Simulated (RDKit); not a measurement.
# One shape, several levels: HNO3 (nitric acid)

Wanted: a comparison of 3 runs (MMFF94, UFF, extended Hückel) of HNO3 (nitric acid). Input form: a Python script.

Program for the calculation: RDKit 2026.09.1.

## 1. The structure to begin with

HNO3 has 5 atoms, charge 0, and is taken as a singlet. SMILES: `O=[N+]([O-])O`. Geometry: relaxed at PBE0-D4/def2-TZVP. This is one conformer, not always the lowest.

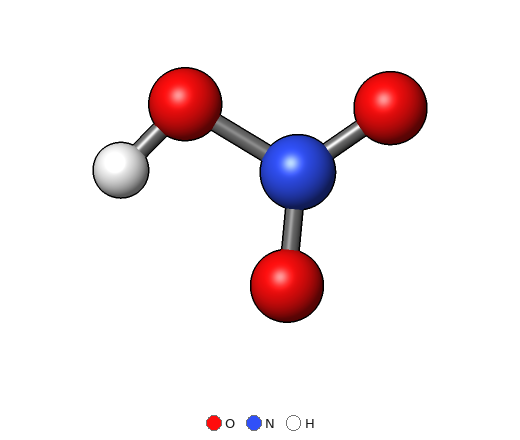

Viewed from a chosen angle; oxygen red, nitrogen blue, hydrogen white.

## 2. The energy at MMFF94 (run 1)

File mol.sdf:

```

     RDKit          3D

  5  4  0  0  0  0  0  0  0  0999 V2000
    1.3179   -0.3158    0.7465 O   0  0  0  0  0  0  0  0  0  0  0  0
    0.2531   -0.2797    0.2262 N   0  0  0  0  0  0  0  0  0  0  0  0
   -0.5964   -1.1240    0.1414 O   0  0  0  0  0  0  0  0  0  0  0  0
   -0.0441    0.9330   -0.3740 O   0  0  0  0  0  0  0  0  0  0  0  0
   -0.9304    0.7865   -0.7402 H   0  0  0  0  0  0  0  0  0  0  0  0
  2  1  2  0
  3  2  1  0
  4  2  1  0
  5  4  1  0
M  CHG  2   2   1   3  -1
M  END
$$$$
```

File job.py:

```python
import json
import numpy as np
from rdkit import Chem
from rdkit.Chem import AllChem

molecule = Chem.MolFromMolFile("mol.sdf", removeHs=False)
symbols = [a.GetSymbol() for a in molecule.GetAtoms()]
start = molecule.GetConformer().GetPositions().copy()

props = AllChem.MMFFGetMoleculeProperties(molecule, mmffVariant="MMFF94")
ff = AllChem.MMFFGetMoleculeForceField(molecule, props)
e = ff.CalcEnergy()
g = np.array(ff.CalcGrad()).reshape(-1, 3)
print(f"MMFF94 energy {e:.5f} kcal/mol, gradient norm {np.linalg.norm(g):.4f} kcal/mol/angstrom")
print("atom  type  charge   gradient")
for i, a in enumerate(symbols):
    print(f"{a:<2}{i + 1:<3} {props.GetMMFFAtomType(i):4d} {props.GetMMFFPartialCharge(i):8.4f}  " + " ".join(f"{c:9.4f}" for c in g[i]))
names = ["Bond", "Angle", "StretchBend", "Oop", "Torsion", "VdW", "Ele"]
terms = []
for name in names:
    for other in names:
        getattr(props, f"SetMMFF{other}Term")(other == name)
    terms.append(AllChem.MMFFGetMoleculeForceField(molecule, props).CalcEnergy())
    print(f"{name:<12} {terms[-1]:11.5f} kcal/mol")
json.dump(dict(symbols=symbols, start=start.tolist(), energy=e, gradient=g.tolist(), charges_other=[props.GetMMFFPartialCharge(i) for i in range(len(symbols))], atom_types=[str(props.GetMMFFAtomType(i)) for i in range(len(symbols))], energy_term_names=names, energy_terms=terms), open("results.json", "w"))
```

Started as:

```console
python job.py
```

The log of the run:

```text
MMFF94 energy -37.92647 kcal/mol, gradient norm 90.4385 kcal/mol/angstrom
atom  type  charge   gradient
O 1     32  -0.5200   -59.2571   -3.1281  -27.0116
N 2     45   1.0310    26.7409  -19.9688   20.2796
O 3     32  -0.5200    37.6869   15.6070   12.0256
O 4      6  -0.3910    -0.0659  -10.9998    4.1274
H 5     21   0.4000    -5.1048   18.4897   -9.4210
Bond             2.53916 kcal/mol
Angle            1.22200 kcal/mol
StretchBend     -0.45449 kcal/mol
Oop              0.00000 kcal/mol
Torsion          0.00000 kcal/mol
VdW              0.01375 kcal/mol
Ele            -41.24690 kcal/mol
```

It took 0.24 s on 1 thread of Intel Xeon Platinum 8259CL at 2.50GHz (Skylake/Cascade Lake), shared host.

## 3. A single-point energy at UFF (run 2)

File mol.xyz:

```xyz
5

O      1.317870    -0.315800     0.746500
N      0.253090    -0.279730     0.226190
O     -0.596440    -1.123960     0.141450
O     -0.044080     0.932950    -0.373960
H     -0.930440     0.786540    -0.740170
```

File run.py:

```python
import json
import numpy as np
from rdkit import Chem
from rdkit.Chem import AllChem
from rdkit.Chem import rdDetermineBonds

m = Chem.MolFromXYZFile("mol.xyz")
rdDetermineBonds.DetermineBonds(m, charge=0)
print("perceived SMILES:", Chem.MolToSmiles(Chem.RemoveHs(m)))
symbols = [a.GetSymbol() for a in m.GetAtoms()]
start = m.GetConformer().GetPositions().copy()

ff = AllChem.UFFGetMoleculeForceField(m)
e = ff.CalcEnergy()
g = np.array(ff.CalcGrad()).reshape(-1, 3)
print(f"UFF energy {e:.5f} kcal/mol, gradient norm {np.linalg.norm(g):.4f} kcal/mol/angstrom")
json.dump(dict(symbols=symbols, start=start.tolist(), energy=e, gradient=g.tolist()), open("results.json", "w"))
```

Started as:

```console
python run.py
```

The log of the run:

```text
perceived SMILES: O=[N+]([O-])O
UFF energy 49.32089 kcal/mol, gradient norm 509.0736 kcal/mol/angstrom
```

It took 0.24 s on 1 thread of Intel Xeon Platinum 8259CL at 2.50GHz (Skylake/Cascade Lake), shared host.

## 4. Energy and one-electron properties at extended Hückel (run 3)

mol.xyz is that of step 3.

File ff.py:

```python
# eht eht with RDKit
import json
import numpy as np
from rdkit import Chem
from rdkit.Chem import AllChem
from rdkit.Chem import rdDetermineBonds
from rdkit.Chem import rdEHTTools

m = Chem.MolFromXYZFile("mol.xyz")
symbols = [a.GetSymbol() for a in m.GetAtoms()]
start = m.GetConformer().GetPositions().copy()

ok, res = rdEHTTools.RunMol(m, keepOverlapAndHamiltonianMatrices=True)
if not ok:
    raise RuntimeError("the extended Hueckel run failed")
eps = np.array(res.GetOrbitalEnergies())
nel = res.numElectrons
homo = (nel + 1) // 2 - 1
print(f"{res.numOrbitals} orbitals, {nel} valence electrons, sum of one-electron energies {res.totalEnergy:.4f} eV")
for i in range(max(0, homo - 8), min(len(eps), homo + 4)):
    print(f"{i + 1:4d} {eps[i]:10.4f} eV", "(HOMO)" if i == homo else "(LUMO)" if i == homo + 1 else "")
q = np.array(res.GetAtomicCharges())
print("Mulliken charges:", " ".join(f"{a}{i + 1}={c:+.3f}" for i, (a, c) in enumerate(zip(symbols, q))))
op = res.GetReducedOverlapPopulationMatrix()
pairs = [(k, i, op[i * (i + 1) // 2 + k]) for i in range(len(symbols)) for k in range(i) if abs(op[i * (i + 1) // 2 + k]) > 0.1]
print("reduced overlap populations above 0.1")
for k, i, p in pairs:
    print(f"  {symbols[k]}{k + 1}-{symbols[i]}{i + 1} {p:7.3f}")
json.dump(dict(symbols=symbols, start=start.tolist(), energy=res.totalEnergy * 23.060548, homo=eps[homo], lumo=eps[homo + 1] if homo + 1 < len(eps) else None, orbital_energies=eps.round(4).tolist(), charges_mulliken=q.tolist(), bond_orders=[[k + 1, i + 1, round(p, 4)] for k, i, p in pairs], nel=nel), open("results.json", "w"))
```

Started as:

```console
python ff.py
```

The log of the run:

```text
!!! Warning !!! Distance between atoms 5 and 4 (0.970144 A) is suspicious.
17 orbitals, 24 valence electrons, sum of one-electron energies -494.4044 eV
   4   -20.1834 eV
   5   -16.7538 eV
   6   -16.6489 eV
   7   -16.0177 eV
   8   -15.2775 eV
   9   -14.7157 eV
  10   -14.6977 eV
  11   -14.4403 eV
  12   -14.4003 eV (HOMO)
  13    -9.8204 eV (LUMO)
  14    -1.8474 eV
  15    10.1316 eV
Mulliken charges: O1=-0.865 N2=+1.925 O3=-0.889 O4=-0.606 H5=+0.435
reduced overlap populations above 0.1
  O1-N2   0.951
  N2-O3   0.923
  N2-O4   0.607
  O4-H5   0.609
```

Run time: 0.24 s. Hardware: 1 thread of Intel Xeon Platinum 8259CL at 2.50GHz (Skylake/Cascade Lake), shared host.

Atomic charges (e):

```csv
atom,Mulliken
O1,-0.865
N2,+1.925
O3,-0.889
O4,-0.606
H5,+0.435
```

## 5. Overview of the runs

```csv
run,level,task,energy (Eh),largest force (eV/Å),wall time
1,MMFF94,energy,-0.060440,2.827,0.24 s
2,UFF,energy,0.078598,15.885,0.24 s
3,extended Hückel,properties,-18.169028,–,0.24 s
```

## 6. Outcome

| quantity | value |
| --- | --- |
| run 3: sum of orbital energies | -18.16903 Eh |
| run 3: HOMO energy | -14.40 eV |
| run 3: LUMO energy | -9.82 eV |
| run 3: HOMO–LUMO gap | 4.58 eV |

Force-field and semi-empirical energies have zeros of their own, so their totals don't compare. All runs together took 0.72 s, the longest 0.24 s.
